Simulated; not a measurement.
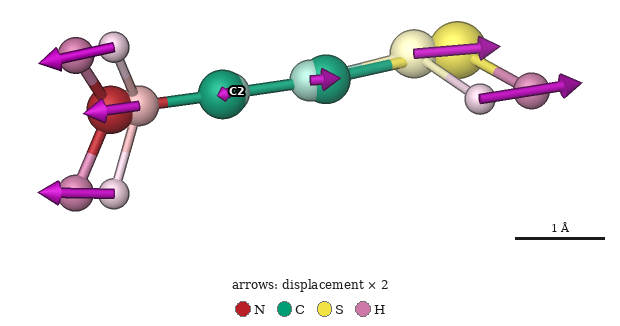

A relaxation of C$_{2}$H$_{3}$NS. The starting structure is drawn faded, the final one solid; purple arrows show the displacements, magnified 2 times. The two geometries are superimposed by the best rigid fit.

The picture is a ball-and-stick view, seen at a tilt.



All numbers below come from RKS PBE-D4/def2-SVP. Settings: force threshold 0.03 eV/Å; at most 250 steps.

Question: What did the optimiser do to the structure, and how much energy did it gain?

Answer: After 11 geometry steps the energy has fallen by 1141.7 kJ/mol. Largest force component: 26 eV/Å at the start, 0.022 eV/Å at the end. The atom that moves furthest after the best rigid fit is an H atom (0.62 Å). By element the largest moves are H 0.62 Å, S 0.50 Å, N 0.34 Å, C 0.18 Å. Near-neighbour distances that change, for instance: C–S 2.343 → 2.910 Å, C–S 1.372 → 1.681 Å, C–N 1.076 → 1.335 Å, C–C 0.983 → 1.237 Å. Among the angles between lasting bonds that change: H–N–H 124.5° → 114.5°, C–S–H 90.6° → 99.9°, C–N–H 112.2° → 119.0°. Cost: 12 s on 2 threads of Arm Neoverse V2 (shared host).
